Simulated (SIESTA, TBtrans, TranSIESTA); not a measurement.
# Transport through 4 layers of CaO(001) between Ta(100) leads (relaxed at zero bias, lead layers held), part 3 of 4

Which level of theory is enough for the transmission of 4 layers of CaO(001) between Ta(100) leads (relaxed at zero bias, lead layers held)? The current runs along the third cell vector; the first and last atoms are layers of the leads.

SIESTA 5.4.2, TranSIESTA 5.4.2 and TBtrans 5.4.2; PBE, numerical atomic orbitals (DZP), PseudoDojo norm-conserving files converted to PSML; other levels are named step by step (the session's first sound run).

So far. Step 3 (Bulk run of the lead): SIESTA lists orbital radii in bohr. The longest on the lead's atoms, 6.78 bohr, is 3.59 Å, so two such orbitals overlap up to 7.17 Å; the nearest atoms of layers two apart are 8.63 Å apart. The projectors of the pseudopotentials let the Hamiltonian reach a little farther than the overlap. Step 4 (Self-consistent junction, 0 V): The open region is not held to a fixed charge; it ends 0.0092 electron over neutrality, which is small.

## Step 5: Transmission at zero bias

This step: PBE, numerical atomic orbitals (DZP), PseudoDojo norm-conserving files converted to PSML; open system by non-equilibrium Green functions (TBtrans 5.4.2).

With the Hamiltonian fixed, the transmission follows on an energy grid along the real axis; no further self-consistency is needed.

Contents of TBT.fdf:

```
TS.Voltage 0 eV
%block TBT.k
  16 0 0 0.0
  0 16 0 0.0
  0 0 1 0.0
%endblock TBT.k
%block TBT.Contour.line
  from -0.62 eV to 0.62 eV
  delta 0.04 eV
  method mid-rule
%endblock TBT.Contour.line
TBT.T.Bulk true
TBT.DOS.Gf true
TBT.T.Eig 0
TBT.Elecs.Eta 0.0001 eV
%include DEV.fdf
```

Launch:

```bash
$ OMP_NUM_THREADS=1 mpirun -n 4 tbtrans TBT.fdf > dzp.tbt0.out
```

Log:

```text
[set-up: chosen lines alone; mixer, timer, moment and ruler lines and repeats of a warning are left out throughout]
                           *  WELCOME TO TBtrans  *
reinit: Reading from file TBT.fdf
reinit: System Label: DEV
tbt: Number of transport k-points = 130
tbt: Electronic temperature (reference)             =  300.0000 K
tbt: No applied bias
tbt:           >> Electrodes <<
tbt: >> Left
tbt:   Chemical shift                               =    0.000000 eV
tbt:   Electronic temperature                       =  300.000000 K
tbt:   Electrode self-energy imaginary Eta          =  0.1000E-03 eV
tbt: >> Right
tbt:   Chemical shift                               =    0.000000 eV
tbt:   Electronic temperature                       =  300.000000 K
tbt:   Electrode self-energy imaginary Eta          =  0.1000E-03 eV
ts:              >> TBtrans contour <<
 Left principal cell is perfect!
 Right principal cell is perfect!
Region (12): [A]-device
  [ 5 -- 16 ]
  [ 1 -- 4 ]
  [ 17 -- 20 ]
  [ 12 -- 16 ]
Region (3): [TRI] device region
tbt: [memory] sum of electrode and sparse: 10.171 MB
tbt: Estimated file size of DEV.TBT.nc: 4.913 MB
[...]
Currents (ensure entire Fermi function window):
Left -> Right, V [V] / I [A]:  0.00000     V /  0.00000     A
Left -> Right, V [V] / P [W]:  0.00000     V /  0.00000     W
```

The job ended after 59 s (4 MPI ranks of Arm Neoverse V1, shared host; peak memory 0.2 GiB).

Numbers from this step:

```
transmission at the Fermi level : 1.60e-4
open channels of the lead       : 2.557
conductance                     : 1.00e-4 G₀
conductance per area            : 7.03e10 S/m²
```

One spin. Transmission against energy, zero at the Fermi level:

| energy (eV) | transmission |
| --- | --- |
| -0.600 | 8.8e-5 |
| -0.520 | 5.0e-5 |
| -0.440 | 2.9e-5 |
| -0.400 | 3.6e-5 |
| -0.320 | 3.0e-4 |
| -0.240 | 1.8e-4 |
| -0.160 | 4.7e-5 |
| -0.120 | 4.7e-5 |
| -0.040 | 6.3e-5 |
| 0.000 | 1.6e-4 |
| 0.040 | 8.5e-5 |
| 0.120 | 9.7e-5 |
| 0.160 | 1.1e-4 |
| 0.240 | 1.5e-4 |
| 0.320 | 3.8e-4 |
| 0.400 | 2.9e-4 |
| 0.440 | 0.00151 |
| 0.520 | 0.00621 |
| 0.600 | 0.0114 |

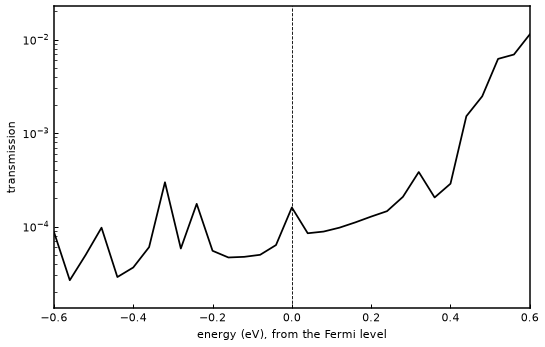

Transmission, plotted against energy.

At the mean Fermi level; k in fractions of b1, b2. Transmission by k, the first 40 of 130 rows:

```
     k1      k2    weight         t
-0.4375       0  0.007812   4.25e-7
 -0.375       0  0.007812   1.04e-5
-0.3125       0  0.007812   3.65e-5
  -0.25       0  0.007812   1.64e-5
-0.1875       0  0.007812  0.001079
 -0.125       0  0.007812   4.88e-4
-0.0625       0  0.007812   5.09e-6
      0       0  0.003906  2.24e-13
    0.5       0  0.003906  6.26e-10
-0.4375  0.0625  0.007812   1.99e-6
 -0.375  0.0625  0.007812   1.09e-5
-0.3125  0.0625  0.007812   3.96e-5
  -0.25  0.0625  0.007812   6.56e-6
-0.1875  0.0625  0.007812   1.73e-4
 -0.125  0.0625  0.007812  0.003631
-0.0625  0.0625  0.007812  3.96e-10
      0  0.0625  0.007812   5.09e-6
 0.0625  0.0625  0.007812  3.96e-10
  0.125  0.0625  0.007812  0.003631
 0.1875  0.0625  0.007812   1.73e-4
   0.25  0.0625  0.007812   6.56e-6
 0.3125  0.0625  0.007812   3.96e-5
  0.375  0.0625  0.007812   1.09e-5
 0.4375  0.0625  0.007812   1.99e-6
    0.5  0.0625  0.007812   1.85e-6
-0.4375   0.125  0.007812   1.44e-5
 -0.375   0.125  0.007812   8.29e-6
-0.3125   0.125  0.007812   1.21e-7
  -0.25   0.125  0.007812   8.13e-7
-0.1875   0.125  0.007812   5.54e-5
 -0.125   0.125  0.007812   2.54e-4
-0.0625   0.125  0.007812  0.003631
      0   0.125  0.007812   4.88e-4
 0.0625   0.125  0.007812  0.003631
  0.125   0.125  0.007812   2.54e-4
 0.1875   0.125  0.007812   5.54e-5
   0.25   0.125  0.007812   8.13e-7
 0.3125   0.125  0.007812   1.21e-7
  0.375   0.125  0.007812   8.29e-6
 0.4375   0.125  0.007812   1.44e-5
```

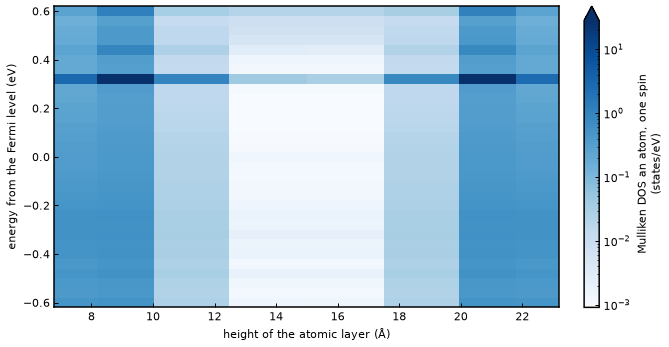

Mulliken DOS an atom, one spin over height of the atomic layer and energy from the Fermi level.

One spin. Table of open channels of the lead by energy, zero at the Fermi level:

```csv
energy (eV),open channels of the lead
-0.600,2.28
-0.480,2.57
-0.320,3.10
-0.200,2.88
-0.080,2.70
0.000,2.56
0.080,2.40
0.200,2.04
0.320,1.95
0.480,1.71
0.600,1.42
```

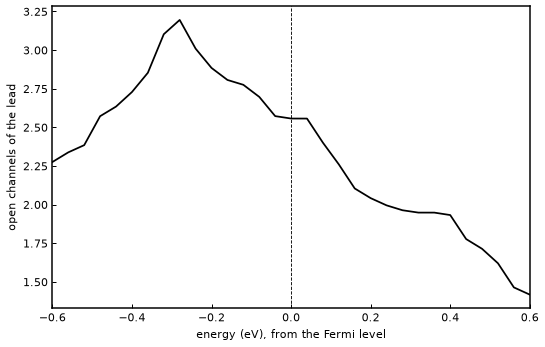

Open channels of the lead against energy.

The conductance is 1.0e-4 G0. That is a thermal mean; T at the Fermi level itself gives 1.6e-4 G0, and T(E) is not smooth near it. One point of the energy grid, at -0.00 eV, carries about 56 % of the thermally weighted sum, so the grid doesn't resolve T(E) there and the value is uncertain. By hand: With G0 = 2e²/h = 77.48 µS, G = 1.0e-4 × 77.48 µS = 0.00775 µS, a resistance of 129 MΩ a cell. Per area that is a resistance of 14.2 Ω µm². The largest transmission lies at k = (-0.12, 0.06), 0.0036.

## Step 6: Self-consistent junction, 0 V, case periodic cell

This step: PBE, numerical atomic orbitals (DZP), PseudoDojo norm-conserving files converted to PSML; periodic run of the junction (SIESTA 5.4.2).

Changed here: periodic cell. A periodic run needs no contour and no self-energies in its cycle; at zero bias it agrees with the open one where the leads screen well.

Contents of DEV.fdf:

```
SystemLabel DEV
NumberOfAtoms 20
NumberOfSpecies 3
%block ChemicalSpeciesLabel
  1 73 Ta
  2 8 O
  3 20 Ca
%endblock ChemicalSpeciesLabel
LatticeConstant 1.0 Ang
%block LatticeVectors
  3.320000 0.000000 0.000000
  0.000000 3.320000 0.000000
  0.000000 0.000000 29.980000
%endblock LatticeVectors
AtomicCoordinatesFormat Ang
%block AtomicCoordinatesAndAtomicSpecies
  0.000000 0.000000 0.830000 1
  1.660000 1.660000 2.490000 1
  0.000000 0.000000 4.150000 1
  1.660000 1.660000 5.810000 1
  0.000000 -0.000000 7.489552 1
  1.660000 1.660000 8.880706 1
  1.660000 1.660000 11.224863 2
  -0.000000 -0.000000 11.172694 3
  -0.000000 -0.000000 13.724969 2
  1.660000 1.660000 13.729278 3
  1.660000 1.660000 16.254879 2
  0.000000 -0.000000 16.250936 3
  -0.000000 -0.000000 18.754915 2
  1.660000 1.660000 18.807401 3
  -0.000000 -0.000000 21.099097 1
  1.660000 1.660000 22.490498 1
  0.000000 0.000000 24.170000 1
  1.660000 1.660000 25.830000 1
  0.000000 0.000000 27.490000 1
  1.660000 1.660000 29.150000 1
%endblock AtomicCoordinatesAndAtomicSpecies
XC.Functional GGA
XC.Authors PBE
PAO.BasisSize DZP
PAO.EnergyShift 0.01 Ry
PAO.SplitNorm 0.15
Mesh.Cutoff 300 Ry
ElectronicTemperature 300 K
Spin non-polarized
MaxSCFIterations 200
SCF.MustConverge true
SCF.DM.Tolerance 0.0001
SCF.H.Tolerance 0.001 eV
SCF.Mixer.Method Pulay
SCF.Mixer.Weight 0.05
SCF.Mixer.History 10
WriteMullikenPop 1
%block kgrid.MonkhorstPack
  8 0 0 0.0
  0 8 0 0.0
  0 0 2 0.0
%endblock kgrid.MonkhorstPack
%block TS.Elecs
  Left
  Right
%endblock TS.Elecs
%block TS.Elec.Left
  HS ELEC.TSHS
  DM-init bulk
  chemical-potential Left
  semi-inf-direction -A3
  electrode-position 1
  bulk true
  Eta 0.0001 eV
  Out-of-core true
  tbt.Out-of-core false
%endblock TS.Elec.Left
%block TS.Elec.Right
  HS ELEC.TSHS
  DM-init bulk
  chemical-potential Right
  semi-inf-direction +A3
  electrode-position end -1
  bulk true
  Eta 0.0001 eV
  Out-of-core true
  tbt.Out-of-core false
%endblock TS.Elec.Right
%block TS.ChemPots
  Left
  Right
%endblock TS.ChemPots
%block TS.ChemPot.Left
  mu V/2
  contour.eq
    begin
      C-Left
      T-Left
    end
%endblock TS.ChemPot.Left
%block TS.Contour.C-Left
  part circle
  from -90.0 eV + V/2 to -10 kT + V/2
  points 40
  method g-legendre
%endblock TS.Contour.C-Left
%block TS.Contour.T-Left
  part tail
  from prev to inf
  points 10
  method g-fermi
%endblock TS.Contour.T-Left
%block TS.ChemPot.Right
  mu -V/2
  contour.eq
    begin
      C-Right
      T-Right
    end
%endblock TS.ChemPot.Right
%block TS.Contour.C-Right
  part circle
  from -90.0 eV - V/2 to -10 kT - V/2
  points 40
  method g-legendre
%endblock TS.Contour.C-Right
%block TS.Contour.T-Right
  part tail
  from prev to inf
  points 10
  method g-fermi
%endblock TS.Contour.T-Right
TS.Elecs.Neglect.Principal true
TS.Contours.Eq.Pole 2.5 eV
%block TS.Contours.nEq
  neq
%endblock TS.Contours.nEq
%block TS.Contour.nEq.neq
  part line
  from -|V|/2 - 5 kT to |V|/2 + 5 kT
  delta 0.02 eV
  method mid-rule
%endblock TS.Contour.nEq.neq
Diag.ParallelOverK true
SaveElectrostaticPotential true
DM.UseSaveDM true
SolutionMethod diagon
TS.HS.Save true
```

Launch:

```bash
$ OMP_NUM_THREADS=1 mpirun -n 4 siesta DEV.fdf > periodic.scf0.out
```

Log:

```text
[...]
initatomlists: Number of atoms, orbitals, and projectors:     20   316   508
siesta: k-grid: Number of k-points = 77
Attempting to read DM from file... Failed...
InitMesh: MESH = 36 x 36 x 320 = 414720
[...]
iscf     Eharris(eV)        E_KS(eV)     FreeEng(eV)     dDmax    Ef(eV) dHmax(eV)
[...]
scf:   24   -27265.204627   -27265.204626   -27265.234252  0.000097 -3.656813  0.002244
   scf:   25   -27265.204627   -27265.204627   -27265.234253  0.000062 -3.656869  0.001815
   scf:   26   -27265.204629   -27265.204628   -27265.234254  0.000138 -3.656834  0.001654
   scf:   27   -27265.204629   -27265.204628   -27265.234254  0.000045 -3.656863  0.000776
[...]
SCF Convergence by DM+H criterion
max |DM_out - DM_in|         :     0.0000454044
max |H_out - H_in|      (eV) :     0.0007760110
SCF cycle converged after 27 iterations
siesta:         Total =  -27265.204628
siesta:         Fermi =      -3.656863
Job completed
```

Wall time 1.8 min (4 MPI ranks); peak memory 1.1 GiB.

The potential energy less E_F, planar mean oscillates, so the rows of the table below give means over windows of 2 Å about each position, cut where the curve ends. Its first 14 maxima inside the range that stand out by 2 % of the span (Å: eV): 1.7: -6.95, 3.3: -6.97, 5.0: -7.00, 6.7: -6.69, 8.2: -12.0, 10.0: -2.40, 12.5: -2.20, 15.0: -2.35, 17.5: -2.20, 20.0: -2.40, 21.8: -11.9, 23.3: -6.69, 25.0: -7.00, 26.7: -6.97. Its first 14 minima: 0.8: -20.4, 2.5: -20.2, 4.1: -20.3, 5.8: -20.5, 7.5: -20.7, 8.9: -20.9, 11.1: -23.5, 13.8: -23.7, 16.2: -23.7, 18.8: -23.5, 21.1: -20.9, 22.5: -20.7, 24.2: -20.5, 25.9: -20.3.

Electrostatic, planar mean. The potential energy less E_F, planar mean by z; means over each step:

```csv
z (Å),"potential energy less E_F, planar mean (eV)"
0,-14.4
2,-13.6
4,-12.5
6,-12.6
8,-16.8
10,-8.47
12,-9.12
14,-11.7
16,-11.7
18,-9.28
20,-8.46
22,-16.7
24,-12.6
26,-12.5
28,-13.7
```

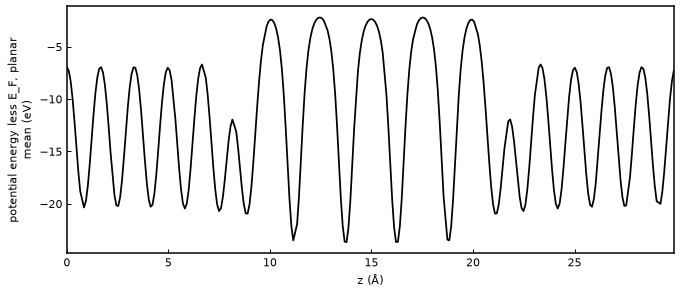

Potential energy less E_F, planar mean, plotted against z.

Counted from each run's Fermi level, the end layer's on-site energies lie 0.037 eV from those of the bulk electrode, a small step on average.

## Step 7: Transmission at zero bias, case periodic cell

This step: PBE, numerical atomic orbitals (DZP), PseudoDojo norm-conserving files converted to PSML; Hamiltonian of the periodic cell between leads' self-energies (TBtrans 5.4.2).

Edit TBT.fdf of step 5 so:

```diff
@@ -1,2 +1,3 @@
 TS.Voltage 0 eV
+TBT.HS DEV.TSHS
 %block TBT.k
```

Launch:

```bash
$ OMP_NUM_THREADS=1 mpirun -n 4 tbtrans TBT.fdf > periodic.tbt0.out
```

Log:

```text
[set-up: chosen lines alone; mixer, timer, moment and ruler lines and repeats of a warning are left out throughout]
                           *  WELCOME TO TBtrans  *
reinit: Reading from file TBT.fdf
reinit: System Label: DEV
tbt: Number of transport k-points = 130
tbt: Electronic temperature (reference)             =  300.0000 K
tbt: No applied bias
tbt:           >> Electrodes <<
tbt: >> Left
tbt:   Chemical shift                               =    0.000000 eV
tbt:   Electronic temperature                       =  300.000000 K
[...]
tbt:   Chemical shift                               =    0.000000 eV
tbt:   Electronic temperature                       =  300.000000 K
tbt:   Electrode self-energy imaginary Eta          =  0.1000E-03 eV
ts:              >> TBtrans contour <<
 Left principal cell is perfect!
 Right principal cell is perfect!
Region (12): [A]-device
  [ 5 -- 16 ]
  [ 1 -- 4 ]
  [ 17 -- 20 ]
  [ 12 -- 16 ]
Region (3): [TRI] device region
tbt: [memory] sum of electrode and sparse: 10.171 MB
tbt: Estimated file size of DEV.TBT.nc: 4.913 MB
[...]
Currents (ensure entire Fermi function window):
Left -> Right, V [V] / I [A]:  0.00000     V /  0.00000     A
Left -> Right, V [V] / P [W]:  0.00000     V /  0.00000     W
```

Run time: 61 s. Hardware: 4 MPI ranks; peak memory 0.21 GiB.

One spin. Transmission against energy, zero at the Fermi level:

```
energy (eV)  transmission
     -0.600        3.3e-5
     -0.520       0.00178
     -0.440        2.9e-5
     -0.400        3.7e-5
     -0.320        2.5e-4
     -0.240        4.9e-5
     -0.160        4.2e-5
     -0.120        4.4e-5
     -0.040        6.0e-5
      0.000        1.4e-4
      0.040        8.1e-5
      0.120        9.9e-5
      0.160        1.2e-4
      0.240        1.7e-4
      0.320        1.7e-4
      0.400       0.00105
      0.440        7.8e-4
      0.520       0.00535
      0.600       0.00837
```

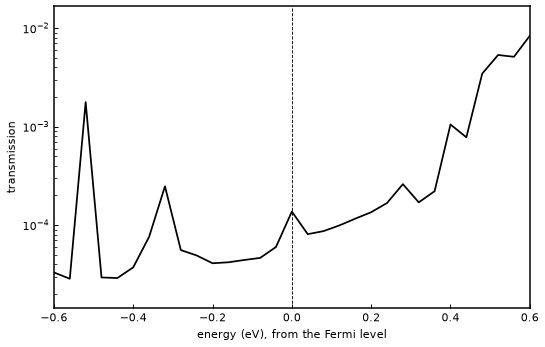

Transmission, plotted against energy.

The conductance is 9.1e-5 G0, 8.9 % under that of the case PBE, DZP. That is a thermal mean; T at the Fermi level itself gives 1.4e-4 G0, and T(E) is not smooth near it. Per area that is a resistance of 15.6 Ω µm².

## Step 8: The junction at zero bias, case basis SZP, periodic cell

This step: PBE, numerical atomic orbitals (SZP), PseudoDojo norm-conserving files converted to PSML; periodic run of the junction (SIESTA 5.4.2).

Changed here: basis SZP, periodic cell. A smaller basis is cheaper as a rule and a larger one more complete; the conductance shows what that is worth. The electrode was run again at this level first.

Edit DEV.fdf of step 6 so:

```diff
@@ -39,3 +39,3 @@
 XC.Authors PBE
-PAO.BasisSize DZP
+PAO.BasisSize SZP
 PAO.EnergyShift 0.01 Ry
```

Launch:

```bash
$ OMP_NUM_THREADS=1 mpirun -n 4 siesta DEV.fdf > szp.scf0.out
```

Log:

```text
[...]
initatomlists: Number of atoms, orbitals, and projectors:     20   224   508
siesta: k-grid: Number of k-points = 77
Attempting to read DM from file... Failed...
InitMesh: MESH = 36 x 36 x 320 = 414720
[...]
iscf     Eharris(eV)        E_KS(eV)     FreeEng(eV)     dDmax    Ef(eV) dHmax(eV)
[...]
scf:   25   -27258.847129   -27258.847128   -27258.876765  0.000058 -3.357486  0.003317
   scf:   26   -27258.847138   -27258.847133   -27258.876769  0.000127 -3.357559  0.002045
   scf:   27   -27258.847141   -27258.847137   -27258.876771  0.000138 -3.357612  0.001555
   scf:   28   -27258.847139   -27258.847138   -27258.876771  0.000034 -3.357557  0.000851
[...]
SCF Convergence by DM+H criterion
max |DM_out - DM_in|         :     0.0000341654
max |H_out - H_in|      (eV) :     0.0008508881
SCF cycle converged after 28 iterations
siesta:         Total =  -27258.847138
siesta:         Fermi =      -3.357557
Job completed
```

It took 57 s on 4 MPI ranks; peak memory 0.97 GiB.

The potential energy less E_F, planar mean oscillates, so the rows of the table below give means over windows of 2 Å about each position, cut where the curve ends. Its first 14 maxima inside the range that stand out by 2 % of the span (Å: eV): 1.7: -6.97, 3.3: -6.99, 5.0: -7.02, 6.7: -6.72, 8.2: -11.9, 10.0: -2.84, 12.5: -3.05, 15.0: -3.27, 17.5: -3.05, 20.0: -2.84, 21.8: -11.9, 23.3: -6.72, 25.0: -7.02, 26.7: -6.99. Its first 14 minima: 0.8: -20.4, 2.5: -20.3, 4.1: -20.3, 5.8: -20.5, 7.5: -20.8, 8.9: -21.0, 11.1: -24.1, 13.8: -24.4, 16.2: -24.4, 18.8: -24.1, 21.1: -21.0, 22.5: -20.8, 24.2: -20.5, 25.9: -20.3.

Electrostatic, planar mean. Table of potential energy less E_F, planar mean by z; means over each step:

```csv
z (Å),"potential energy less E_F, planar mean (eV)"
0,-14.5
2,-13.7
4,-12.5
6,-12.6
8,-16.9
10,-8.89
12,-9.91
14,-12.6
16,-12.6
18,-10.1
20,-8.88
22,-16.8
24,-12.6
26,-12.6
28,-13.7
```

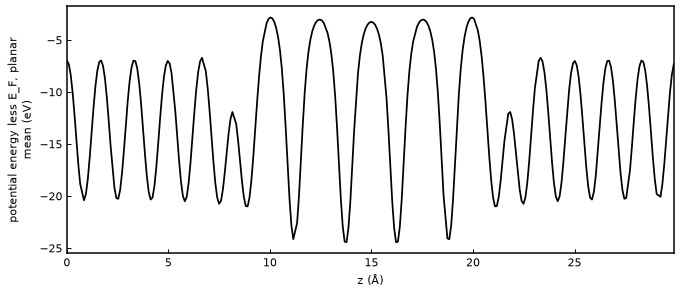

Potential energy less E_F, planar mean against z.

Counted from each run's Fermi level, the end layer's on-site energies lie 0.041 eV from those of the bulk electrode, a small step on average. The largest force on an atom between the electrode layers is 0.55 eV/Å.

## Step 9: T(E) at 0 V, case basis SZP, periodic cell

This step: PBE, numerical atomic orbitals (SZP), PseudoDojo norm-conserving files converted to PSML; Hamiltonian of the periodic cell between leads' self-energies (TBtrans 5.4.2).

TBT.fdf is that of step 7.

Launch:

```bash
$ OMP_NUM_THREADS=1 mpirun -n 4 tbtrans TBT.fdf > szp.tbt0.out
```

Log:

```text
[set-up: chosen lines alone; mixer, timer, moment and ruler lines and repeats of a warning are left out throughout]
                           *  WELCOME TO TBtrans  *
reinit: Reading from file TBT.fdf
reinit: System Label: DEV
tbt: Number of transport k-points = 130
tbt: Electronic temperature (reference)             =  300.0000 K
tbt: No applied bias
tbt:           >> Electrodes <<
tbt: >> Left
tbt:   Chemical shift                               =    0.000000 eV
tbt:   Electronic temperature                       =  300.000000 K
[...]
tbt:   Chemical shift                               =    0.000000 eV
tbt:   Electronic temperature                       =  300.000000 K
tbt:   Electrode self-energy imaginary Eta          =  0.1000E-03 eV
ts:              >> TBtrans contour <<
 Left principal cell is perfect!
 Right principal cell is perfect!
Region (12): [A]-device
  [ 5 -- 16 ]
  [ 1 -- 4 ]
  [ 17 -- 20 ]
  [ 12 -- 16 ]
Region (3): [TRI] device region
tbt: [memory] sum of electrode and sparse: 5.175 MB
tbt: Estimated file size of DEV.TBT.nc: 3.498 MB
[...]
Currents (ensure entire Fermi function window):
Left -> Right, V [V] / I [A]:  0.00000     V /  0.00000     A
Left -> Right, V [V] / P [W]:  0.00000     V /  0.00000     W
```

Run time: 23 s. Hardware: 4 MPI ranks; peak memory 0.21 GiB.

One spin. The transmission by energy, zero at the Fermi level:

```
energy (eV)  transmission
     -0.600        2.9e-5
     -0.480        4.1e-5
     -0.320        3.3e-4
     -0.200        6.7e-5
     -0.080        7.9e-5
      0.000        5.1e-4
      0.080        2.5e-4
      0.200        5.3e-4
      0.240        0.0199
      0.320       0.00160
      0.400        0.0244
      0.480       0.00249
      0.600       0.00160
```

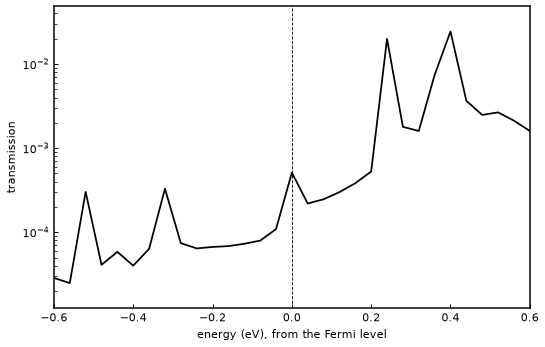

Transmission against energy.

The conductance is 2.7e-4 G0, 2.7 times that of the case PBE, DZP. That is a thermal mean; T at the Fermi level itself gives 5.1e-4 G0, and T(E) is not smooth near it. One point of the energy grid, at -0.00 eV, carries about 64 % of the thermally weighted sum, so the grid doesn't resolve T(E) there and the value is uncertain. Per area that is a resistance of 5.34 Ω µm².

[end of part 3 of 4]

[Logs are printed without paths, hosts, clocks, repeated set-up lines and the standing remarks that a program may print on its own settings, such as how far it seeks lower states.]

[Hosts, paths, dates, database ids (printed as entryN), source tags and the programs' standing remarks are cut or masked in the printed files.]

[The hand estimate by Mott's formula is printed only where it lies within 25 % of the full integral.]
